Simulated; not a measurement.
**Band gap of InGaP2 (zincblende [001] superlattice) (Pmm2) from density functionals to GW**

What gap does each level of theory give for InGaP2 (zincblende [001] superlattice) (Pmm2), and in what time?

Method: density functionals, hybrids and G0W0, plane waves, PAW.

The structure was built from a prototype and need not be the compound's stable phase.

## Step 1: The starting structure

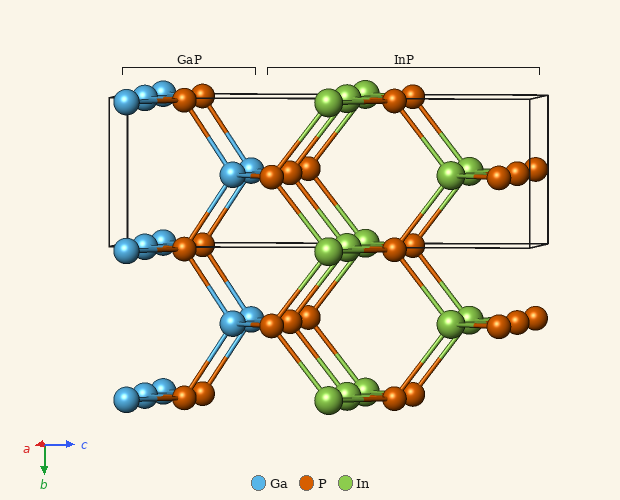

The starting structure, seen from the side, with the c axis across the page (gallium blue, phosphorus orange, indium green). 2×2×1 cells are drawn. Some periodic images of atoms are drawn too.

The structure was relaxed with PBEsol. The runs that relaxed it are not among those shown.

The logs state that the PAW files were generated under PBE.

## Step 2: PBEsol on the 6×6×2 mesh

Levels along a band path and on the mesh show where this functional puts the band edges.

This step: DFT, PBEsol, plane waves, PAW; PAW set soft_1.

Contents of input.yaml:

```yaml
crystal:
  lattice:
    - [3.9921846874, 0.0, 0.0]
    - [0.0, 3.9946131011, 0.0]
    - [0.0, 0.0, 11.367118017]
  atoms:
    - { symbol: Ga, position: [0.0, 0.0, 0.0584875526] }
    - { symbol: P, position: [0.5, 0.0, 0.1740143415] }
    - { symbol: Ga, position: [0.5, 0.5, 0.2893808615] }
    - { symbol: P, position: [0.0, 0.5, 0.4037060052] }
    - { symbol: In, position: [0.0, 0.0, 0.5392547433] }
    - { symbol: P, position: [0.5, 0.0, 0.673910065] }
    - { symbol: In, position: [0.5, 0.5, 0.8083718985] }
    - { symbol: P, position: [0.0, 0.5, 0.9441462251] }
kpoints:
  mp_grid: { grid: [6, 6, 2] }
  band_path:
    path:
      - [[0.0, 0.0, 0.0], [0.5, 0.0, 0.0], [0.5, 0.5, 0.0], [0.0, 0.5, 0.0], [0.0, 0.0, 0.0], [0.0, 0.0, 0.5], [0.5, 0.0, 0.5], [0.5, 0.5, 0.5], [0.0, 0.5, 0.5], [0.0, 0.0, 0.5]]
      - [[0.5, 0.0, 0.0], [0.5, 0.0, 0.5]]
      - [[0.0, 0.5, 0.0], [0.0, 0.5, 0.5]]
      - [[0.5, 0.5, 0.0], [0.5, 0.5, 0.5]]
    npoints: 10
hamiltonian:
  xc: pbesol
  pseudopotentials: { kind: paw, paw: { folder: soft_1 }, xc_functional: pbe }
scf:
  occupations: { method: fermi_dirac, width: 0.02 }
  n_extra_bands: 6
output:
  eigenvalues: true
  write_density: true
  write_potential: true
  elf: true
  volumetric_format: npy
```

Launch:

```bash
> dft run input.yaml --threads 4 --pin off --max-ram 17510MiB --backend cpu --events-out ev --progress --plain --runs-dir out
```

Numbers of over 12 decimals in the logs are rounded to 6 here.

Output:

```text
scf.n_extra_bands = 6 over 36 filled bands (N_el = 72.0): the run solves 42 bands
Engine: dft, aarch64-unknown-linux-gnu
Pseudopotentials: kind: paw
Pseudopotential: Ga, paw, valence charge 13, recommended cutoff 420 eV (normal), soft_1/Ga.paw
Pseudopotential: P, paw, valence charge 5, recommended cutoff 420 eV (normal), soft_1/P.paw
Pseudopotential: In, paw, valence charge 13, recommended cutoff 420 eV (normal), soft_1/In.paw
Functional definition: PBEsol
  exchange = pbesol_x
  correlation = pbesol_c
Crystal: 8 atoms, lattice volume = 181.274 Å³
Basis set: ecut = 420 eV, 3549 PW (Γ)
Bands: 42, of which v1, the nominal top of the filled ones, is band 36 counted from 1 (35 counted from 0)
Symmetry: 4 space group operations
Space group: Pmm2 (ITA 25), of the structure as read, at distance tolerance 5.7e-5 Å
k-points: 32 of 72
Non-local potential: Ga, projectors of the file, l = 0: 2, l = 1: 2, l = 2: 3, l = 3: 1
Non-local potential: P, projectors of the file, l = 0: 2, l = 1: 2, l = 2: 1
Non-local potential: In, projectors of the file, l = 0: 2, l = 1: 2, l = 2: 2, l = 3: 1
PAW form: soft (Blöchl's): semilocal exchange-correlation on the pseudo side does not see the compensation charge
PAW frozen core: Ga, regenerated for the run's functional, and the local potential with it (the file was generated under x = pbe(κ = 0.804, μ = 0.219515), c = pbe(β = 0.066725))
PAW frozen core: P, regenerated for the run's functional, and the local potential with it (the file was generated under x = pbe(κ = 0.804, μ = 0.219515), c = pbe(β = 0.066725))
PAW frozen core: In, regenerated for the run's functional, and the local potential with it (the file was generated under x = pbe(κ = 0.804, μ = 0.219515), c = pbe(β = 0.066725))
PAW one-centre angular grid: Ga, 590 points (default); XC on 64 Gauss nodes
PAW one-centre angular grid: P, 110 points (default); XC on 64 Gauss nodes
PAW one-centre angular grid: In, 590 points (default); XC on 64 Gauss nodes
Initial density: superposition of atomic densities (chi_scale 0.1, normalization cell, long waves kept (reshape's long-wave potential 0.17 eV rms))
Initial wavefunctions: pseudopotential atomic-orbital guess
Functional: x = pbesol(κ = 0.804, μ = 0.123457), c = pbesol(β = 0.046)
SCF iter   1: F=—  HF=-21500.520590 eV  |F-HF|=—  |Δ(HF+E_count)|=         —  Δρ=3.83e-2  dr2=2.87e0  ethr=3.10e-3  ⟨swp⟩=9.1  Hψ=6181  notcnv=0
preconditioner: auto → Resta (q_TF=auto, 2.339 Å⁻¹)  ε∞=4.3  [insulator: Δε(μ)=1.183 eV  Ē_g=12.922 eV  σ=0.020 eV  W_gap=1.00  n_scr=48 (ndim 8)  ℏωp=23.4 eV  f_vac=0.000  D(μ)=0.00/eV (n_scr^D=0)  ε∞_Penn≈4.3]
SCF iter   2: F=—  HF=-21499.892928 eV  |F-HF|=—  |Δ(HF+E_count)|=   6.28e-1  Δρ=2.18e-2  dr2=6.96e-1  ethr=3.10e-3  ⟨swp⟩=2.4  Hψ=2048  notcnv=0  defer=55
SCF iter   3: F=—  HF=-21499.787753 eV  |F-HF|=—  |Δ(HF+E_count)|=   1.05e-1  Δρ=5.03e-3  dr2=4.94e-2  ethr=9.66e-4  ⟨swp⟩=2.3  Hψ=2594  notcnv=0  defer=55
SCF iter   4: F=—  HF=-21499.763716 eV  |F-HF|=—  |Δ(HF+E_count)|=   2.40e-2  Δρ=2.21e-3  dr2=1.09e-2  ethr=6.86e-5  ⟨swp⟩=3.0  Hψ=2711  notcnv=0  defer=55
SCF iter   5: F=—  HF=-21499.762553 eV  |F-HF|=—  |Δ(HF+E_count)|=   1.16e-3  Δρ=7.67e-4  dr2=1.44e-3  ethr=1.51e-5  ⟨swp⟩=2.0  Hψ=2578  notcnv=0  defer=55
SCF iter   6: F=—  HF=-21499.763754 eV  |F-HF|=—  |Δ(HF+E_count)|=   1.20e-3  Δρ=2.41e-4  dr2=1.25e-4  ethr=2.00e-6  ⟨swp⟩=3.0  Hψ=2561  notcnv=0  defer=55
SCF iter   7: F=—  HF=-21499.763815 eV  |F-HF|=—  |Δ(HF+E_count)|=   6.15e-5  Δρ=4.42e-5  dr2=6.64e-6  ethr=1.73e-7  ⟨swp⟩=2.0  Hψ=2117  notcnv=0  defer=55
SCF iter   8: F=—  HF=-21499.763817 eV  |F-HF|=—  |Δ(HF+E_count)|=   1.19e-6  Δρ=1.67e-5  dr2=8.84e-7  ethr=9.22e-9  ⟨swp⟩=3.1  Hψ=2554  notcnv=0  defer=55
SCF iter   9: F=-21499.763817 eV  HF=-21499.763817 eV  |F-HF|=7.44e-8  |Δ(HF+E_count)|=   7.49e-7  Δρ=5.11e-6  dr2=4.10e-8  ethr=1.39e-10  ⟨swp⟩=10.1  Hψ=5165  notcnv=0
SCF 1 converged in 9 iterations: F = -21499.763817 eV  dr2 = 4.10e-8
[...]
NSCF: frozen V_eff on 124 k-points
SCF converged after 9 iterations
Free energy (F): -21499.763817 eV
Harris-Foulkes:  -21499.763817 eV  (|F-HF|=7.44e-8)
Internal energy: -21499.763817 eV  (E = F + TS)
E sigma→0 (E₀):  -21499.763817 eV
Fermi energy:    7.528771 eV
--- Per-component energies (eV) ---
  E_band       = -226.002561
  E_kinetic    = 936.586943
  E_local      = -6104.993080  (includes V_loc(G=0)·N_el)
  E_nonlocal   = 603.649191
  E_hartree    = 3138.454968
  E_xc         = -696.892690
  E_vxc        = -534.769752  (∫ρ·V_xc dr)
  E_paw        = -14355.416323  (= ΣΔE_a)
  E_vpaw       = -1403.382380  (= ΣTr[D̂ρ^β])
  E_aug_tail   = -0.000138  (compensation charges beyond the density's cutoff)
  E_ewald      = -5023.534839
  E_core_change = 2.382150  (= ΣΔE_core)
  E_smearing   = -0.000000  (= −TS)
  E_closure    = -0.000000  (closes the sum)
  Σ components = -21499.763817   (vs F -21499.763817, Δ=0.00e0)
--- Band table (eV; the first three rows and the last of 32) ---
  k-point 0: bands = [... 32 lower, 5.5864, 6.9083, 7.0395, 7.0459, 8.0004, 8.4333, 8.5285, 9.3939, ... 2 higher]
  k-point 1: bands = [... 32 lower, 6.2638, 6.2681, 6.6154, 6.6242, 8.4083, 8.4452, 9.2871, 9.5090, ... 2 higher]
  k-point 2: bands = [... 32 lower, 5.4967, 5.7084, 6.3863, 6.9471, 8.7381, 9.0669, 9.5494, 9.8939, ... 2 higher]
  k-point 31: bands = [... 32 lower, 4.1731, 4.1827, 4.2062, 4.2069, 9.4816, 9.5565, 9.5999, 9.6988, ... 2 higher]
```

The job ended after 36 s (4 threads of Arm Neoverse N1, shared host; peak memory 0.83 GiB; 2.4 min of CPU time).

Numbers from this step:

```
filled bands         : 36
gap                  : 0.9545 eV
valence top at       : Γ
conduction bottom at : Γ
least direct gap     : 0.9545 eV
```

Over mesh and path the gap is 0.955 eV, direct, at k = Γ.

## Step 3: PBEsol+SOC on the 6×6×2 mesh

This run has two-component orbitals with spin-orbit coupling.

This step: DFT, PBEsol with spin-orbit coupling, plane waves, PAW; PAW set soft_1.

input.yaml, the sections that differ from step 2:

```yaml
kpoints:
  mp_grid: { grid: [6, 6, 2] }
  band_path:
    path:
      - [0.0, 0.0, 0.0]
      - [0.5, 0.0, 0.0]
      - [0.5, 0.5, 0.0]
      - [0.0, 0.5, 0.0]
      - [0.0, 0.0, 0.5]
      - [0.5, 0.0, 0.5]
      - [0.5, 0.5, 0.5]
      - [0.0, 0.5, 0.5]
    npoints: 1
hamiltonian:
  xc: pbesol
  pseudopotentials: { kind: paw_fr, paw: { folder: soft_1 }, xc_functional: pbe }
scf:
  occupations: { method: fermi_dirac, width: 0.02 }
  n_extra_bands: 12
magnetization:
  noncollinear: true
  spin_orbit: true
# crystal, output: as in step 2
```

Output:

```text
[...]
non-collinear run that drives no moment, with spin-orbit: no starting moment large enough to seed its density (crystal.atoms[].spin), no starting occupations that ask for one, no magnetisation constraint and no magnetic field, so the semilocal B_xc is pinned to zero
Crystal: 8 atoms, lattice volume = 181.274 Å³
Basis set: ecut = 420 eV, 3549 PW (Γ)
Bands: 84, of which v1, the nominal top of the filled ones, is band 72 counted from 1 (71 counted from 0)
Symmetry: 4 space group operations + 4 with time reversal
[...]
k-points: 32 of 72
Projection manifold: j_resolved (fully-relativistic pseudo-atomic orbitals)
[...]
SCF iter   1: F=—  HF=-21504.430115 eV  |F-HF|=—  |Δ(HF+E_count)|=         —  Δρ=3.81e-2  dr2=2.82e0  dr2_m=0.00e0 (ungated)  ethr=3.10e-3  |M|=0.00e0 ∫|m|=0.00e0 μB  |m|>n=0.0e0 m-floor=0.0e0 τ_xc=0.0e0  β_m=0.30  ⟨swp⟩=8.0  Hψ=13467  notcnv=0
[...]
site 2: m = (+0.0000, +0.0000, +0.0000) μB, |m| = 0.0000 μB  (R = 0.98 Å)
  site 3: m = (+0.0000, +0.0000, +0.0000) μB, |m| = 0.0000 μB  (R = 0.98 Å)
  site 4: m = (+0.0000, +0.0000, +0.0000) μB, |m| = 0.0000 μB  (R = 1.04 Å)
  site 5: m = (+0.0000, +0.0000, +0.0000) μB, |m| = 0.0000 μB  (R = 1.04 Å)
  site 6: m = (+0.0000, +0.0000, +0.0000) μB, |m| = 0.0000 μB  (R = 1.04 Å)
  site 7: m = (+0.0000, +0.0000, +0.0000) μB, |m| = 0.0000 μB  (R = 0.98 Å)
Free energy (F): -21503.684006 eV
[...]
Internal energy: -21503.684006 eV  (E = F + TS)
E sigma→0 (E₀):  -21503.684006 eV
Fermi energy:    7.537762 eV
[...]
--- Band table (eV; the first three rows and the last of 32) ---
  k-point 0: bands = [... 68 lower, 7.0271, 7.0271, 7.0728, 7.0728, 8.0007, 8.0007, 8.4324, 8.4324, ... 8 higher]
  k-point 1: bands = [... 68 lower, 6.5844, 6.5844, 6.6477, 6.6477, 8.4068, 8.4068, 8.4437, 8.4437, ... 8 higher]
  k-point 2: bands = [... 68 lower, 6.3518, 6.4094, 6.9423, 6.9509, 8.7349, 8.7386, 9.0618, 9.0685, ... 8 higher]
  k-point 31: bands = [... 68 lower, 4.2286, 4.2286, 4.2348, 4.2348, 9.4795, 9.4795, 9.5402, 9.5402, ... 8 higher]
[key lines of the parts left out:]
SCF converged after 9 iterations
Magnetization: |M| = 0.0000 μB,  M = (+0.0000, +0.0000, +0.0000) μB
```

Elapsed: 94 s, on 4 threads; peak memory 1.8 GiB; 6.1 min of CPU time.

This step gave:

```yaml
gap: 0.9280 eV
valence_top_at: Γ
conduction_bottom_at: Γ
least_direct_gap: 0.9280 eV
```

Over mesh and listed points the gap is 0.928 eV, direct, at k = Γ. PBEsol+SOC against PBEsol: 0.928 − 0.955 = −0.027 eV, with the same mesh, set of files (read in its fully relativistic form for the spin-orbit run) and cutoff, and both edges at the same k points. The spin-orbit run sees mesh and listed points alone, so its gap is an upper bound: the coupling can move an edge off these points, the more so as this crystal has no centre of inversion, and the change over the zone, its sign included where it is small, is not known.

## Step 4: HSE06 on the 4×4×2 mesh

HSE06 mixes in a quarter of exact exchange at short range.

This step: DFT, HSE06, plane waves, PAW; PAW set soft_1.

input.yaml, as its differences from that of step 3:

```diff
@@ -15,3 +15,3 @@
 kpoints:
-  mp_grid: { grid: [6, 6, 2] }
+  mp_grid: { grid: [4, 4, 2] }
   band_path:
@@ -28,10 +28,7 @@
 hamiltonian:
-  xc: pbesol
-  pseudopotentials: { kind: paw_fr, paw: { folder: soft_1 }, xc_functional: pbe }
+  xc: hse06
+  pseudopotentials: { kind: paw, paw: { folder: soft_1 } }
 scf:
-  occupations: { method: fermi_dirac, width: 0.02 }
-  n_extra_bands: 12
-magnetization:
-  noncollinear: true
-  spin_orbit: true
+  occupations: { method: fixed }
+  n_extra_bands: 6
 output:
```

Output:

```text
[...]
davidson cushion auto → on  (no smearing: the cushion is to keep the highest requested band from converging to the state above it; pin scf.eigensolver.cushion to override)
Crystal: 8 atoms, lattice volume = 181.274 Å³
Basis set: ecut = 420 eV, 3549 PW (Γ)
Bands: 42, of which v1, the nominal top of the filled ones, is band 36 counted from 1 (35 counted from 0)
[... 1 set-up line as in the run before ...]
[...]
k-points: 18 of 32
[...]
Fermi energy:    6.720039 eV
[...]
--- Band table (eV; the first three rows and the last of 18) ---
  k-point 0: bands = [... 32 lower, 5.1537, 6.6024, 6.7133, 6.7200, 8.6295, 8.8939, 9.0482, 9.9089, ... 2 higher]
  k-point 1: bands = [... 32 lower, 5.8924, 5.8966, 6.2738, 6.2832, 8.8883, 8.9452, 9.8089, 10.1203, ... 2 higher]
  k-point 2: bands = [... 32 lower, 5.1464, 5.4243, 5.4706, 6.4705, 9.4105, 9.8698, 10.1828, 10.4159, ... 2 higher]
  k-point 17: bands = [... 32 lower, 3.6711, 3.6724, 3.6731, 3.6738, 9.9301, 10.0270, 10.0718, 10.1948, ... 2 higher]
[key lines of the parts left out:]
Free energy (F): -21798.035095 eV
```

Wall time 3.2 min (4 threads); peak memory 3.7 GiB; 12 min of CPU time.

Numbers from this step:

```yaml
gap: 1.909 eV
valence_top_at: Γ
conduction_bottom_at: Γ
least_direct_gap: 1.909 eV
exact_exchange_fraction: 0.25
```

Over mesh and listed points the gap is 1.909 eV, direct, at k = Γ. HSE06 against PBEsol: 1.909 − 0.955 = +0.954 eV. The runs also differ in mesh (6×6×2 and 4×4×2), so how much of this comes from the functional alone is not known.

## Step 5: G0W0@PBEsol, 4×4×2 mesh, 351 empty bands, screening to 90 eV, PAW set soft_1 files

G0W0 replaces the xc potential by a self-energy built once from the orbitals of the start. Levels are corrected in the window of bands that the input names, at points of the mesh.

This step: G0W0 on PBEsol, plane waves, PAW; PAW set soft_1.

Contents of input.yaml:

```yaml
crystal:
  lattice:
    - [3.9921846874, 0.0, 0.0]
    - [0.0, 3.9946131011, 0.0]
    - [0.0, 0.0, 11.367118017]
  atoms:
    - { symbol: Ga, position: [0.0, 0.0, 0.0584875526] }
    - { symbol: P, position: [0.5, 0.0, 0.1740143415] }
    - { symbol: Ga, position: [0.5, 0.5, 0.2893808615] }
    - { symbol: P, position: [0.0, 0.5, 0.4037060052] }
    - { symbol: In, position: [0.0, 0.0, 0.5392547433] }
    - { symbol: P, position: [0.5, 0.0, 0.673910065] }
    - { symbol: In, position: [0.5, 0.5, 0.8083718985] }
    - { symbol: P, position: [0.0, 0.5, 0.9441462251] }
kpoints:
  mp_grid: { grid: [4, 4, 2] }
hamiltonian:
  xc: pbesol
  pseudopotentials: { kind: paw, paw: { folder: soft_1 }, xc_functional: pbe }
scf:
  occupations: { method: fixed }
gw:
  n_empty_bands: 351
  ecut_chi: 90.0
  qp_bands: [v2, c2]
  qp_kpoints: band_edges
  screening: { model: contour_deformation }
```

Output:

```text
[...]
Crystal: 8 atoms, lattice volume = 181.274 Å³
Basis set: ecut = 420 eV, 3549 PW (Γ)
Bands: 44, of which v1, the nominal top of the filled ones, is band 36 counted from 1 (35 counted from 0)
[... 1 set-up line as in the run before ...]
[...]
k-points: 18 of 32
[...]
1    38      8.4530    -7.7227    -3.7996   -11.7776  0.7688     8.7100     8.7083  root
[...]
16    35      4.4961   -15.6424     2.2132   -13.0160  0.7254     4.0765     4.0831  root
    16    36      4.4961   -15.6424     2.2132   -13.0160  0.7254     4.0765     4.0831  root
    16    37      8.5587    -6.7733    -3.6724   -10.5637  0.7801     8.6771     8.6768  root
    16    38      8.5636    -6.7705    -3.6687   -10.5574  0.7803     8.6822     8.6819  root
[key lines of the parts left out:]
SCF converged after 9 iterations
Free energy (F): -21499.604028 eV
Fermi energy:    7.061808 eV
```

The job ended after 9 min (4 threads; peak memory 2.6 GiB).

Numbers from this step:

* bands summed: 387
* RPA ε∞ on this mesh (eigenvalues): 15.96, 19.81, 19.89
* plane waves in the screening matrix: 349
* G0W0 gap over the corrected points: 1.677 eV
* k of the valence top: 0, 0, 0
* k of the conduction bottom: 0, 0, 0
* starting gap on the mesh: 0.9482 eV
* Z at the valence top: 0.7495
* Z at the conduction bottom: 0.7672
* least direct G0W0 gap over the corrected points: 1.677 eV

Over 10 of 18 irreducible mesh points the G0W0 gap is 1.677 eV, direct, at k = Γ. The PBEsol gap of this run on the mesh is 0.948 eV. The two states that bound the G0W0 gap lie that far apart at the start, so the correction of the gap is 1.677 − 0.948 = +0.729 eV.

## Step 6: The ladder

Each gap is the least one over the points named; times are wall times on shared hosts, not benchmarks. A G0W0 time includes the run's own self-consistent start. Runs with listed points see these and the mesh alone, so an edge that moves elsewhere is missed. Rows marked * are further runs, not shown as steps, whose inputs differ from the G0W0 step on the same start in the columns given; solver thresholds can differ too. Rows marked ? have an edge level that the program doubts.

| level | mesh | files, cutoff | bands summed, screening | points | gap (eV) | valence top | conduction bottom | least direct gap (eV) | time |
| --- | --- | --- | --- | --- | --- | --- | --- | --- | --- |
| PBEsol | 6×6×2 | soft_1 PAW, 420 eV | - | mesh and path | 0.955 | Γ | Γ | 0.955 | 36 s |
| PBEsol+SOC | 6×6×2 | soft_1 PAW, 420 eV | - | mesh and listed points | 0.928 | Γ | Γ | 0.928 | 94 s |
| HSE06 | 4×4×2 | soft_1 PAW, 420 eV | - | mesh and listed points | 1.909 | Γ | Γ | 1.909 | 3.2 min |
| G0W0@PBEsol*? | 4×4×2 | soft_1 PAW, 420 eV | 124, 36 eV | 10 of 18 irreducible mesh points | 1.625 | Γ | Γ | 1.625 | 89 s |
| G0W0@PBEsol | 4×4×2 | soft_1 PAW, 420 eV | 387, 90 eV | 10 of 18 irreducible mesh points | 1.677 | Γ | Γ | 1.677 | 9 min |

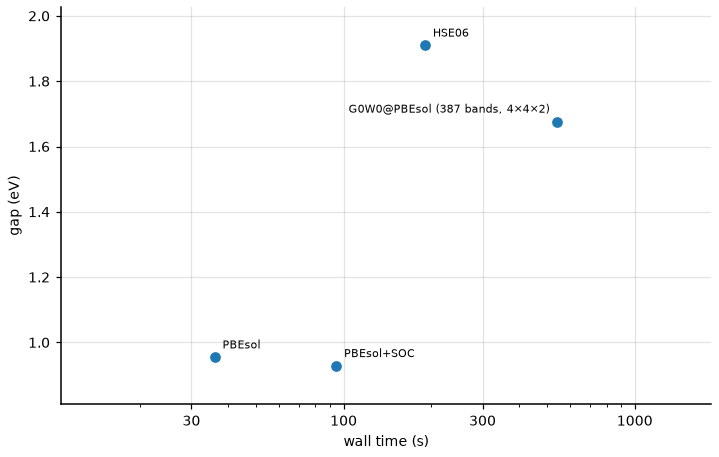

Gap against wall time for the runs shown as steps.

## Step 7: Summary of results

```json
{
 "PBEsol, over mesh and path": "0.955 eV",
 "PBEsol+SOC, over mesh and listed points": "0.928 eV",
 "HSE06, over mesh and listed points": "1.909 eV",
 "G0W0@PBEsol (387 bands, 4×4×2), over 10 of 18 irreducible mesh points": "1.677 eV",
 "known limits": "finite bands, screening cutoff and k mesh; no spin-orbit coupling in G0W0; d shells not analysed; screening cutoff under 40 eV in some runs"
}
```

What this shows: The rows run from 0.928 eV (PBEsol+SOC) to 1.909 eV (HSE06). They differ in mesh, bands and screening cutoff of G0W0 and the points over which the gap was sought as well as in level, so only pairs that share these are like for like. PBEsol+SOC against PBEsol: 0.928 − 0.955 = −0.027 eV, with the same mesh, set of files (read in its fully relativistic form for the spin-orbit run) and cutoff, and both edges at the same k points. The spin-orbit run sees mesh and listed points alone, so its gap is an upper bound: the coupling can move an edge off these points, the more so as this crystal has no centre of inversion, and the change over the zone, its sign included where it is small, is not known. G0W0@PBEsol (387 bands, 4×4×2) moves the gap of its own start on the mesh by 1.677 − 0.948 = +0.729 eV, between the same two levels. Both edges that PBEsol shows over mesh and path lie at k points where levels were corrected. Levels at other points were not corrected, so a lower G0W0 gap elsewhere in the zone is not ruled out. What spin-orbit coupling does to the G0W0 levels was not computed, so no sum with the G0W0 gap is formed. For G0W0@PBEsol: from 124 bands and 36 eV to 387 bands and 90 eV the gap moves by 1.677 − 1.625 = +0.052 eV; bands and screening cutoff rise together, so their parts are not told apart. Two runs can't test a law of convergence, so the limit is not known. The G0W0 runs are scalar-relativistic. One-shot GW is known to converge slowly in bands for compounds with shallow d shells. The cell holds Ga and In; the filling of the d shell and its place against the gap were not analysed here. No pair of G0W0 runs that differ in the mesh alone is shown (4×4×2 is a supercell whose nearest images lie 16 Å apart), so the error from the mesh is not known here. G0W0 is shown with one set of atomic data (soft_1 PAW), so the error from the files is not known here. A screening cutoff under 40 eV is crude: G0W0@PBEsol with 124 bands at 36 eV.

[Paths, hosts, dates, memory and timing lines, banners, echoed tables and standing remarks are left out of the program output.]

[Logs are printed without paths, hosts, clocks, repeated set-up lines and the standing remarks that a program may print on its own settings, such as how far it seeks lower states.]

[Runs of the session that timed out or met a known fault of the program may be left out.]

[Cells called generated may have been cut or substituted from an entry of the Crystallography Open Database or the Materials Project.]

[Hosts, paths, dates, database ids (printed as entryN), source tags and the programs' standing remarks are cut or masked in the printed files.]

[Where an RPA ε∞ is given, it is that of the G0W0 mesh and is not shown converged in it. Names of k-points follow the symmetry that the program found, which can be lower than the space group named. Band edges on a path are those of the sampled points; other points can move an edge, and change direct to indirect where valleys lie close.]

[Hybrid gaps are those of their k-mesh and are not shown converged in it.]
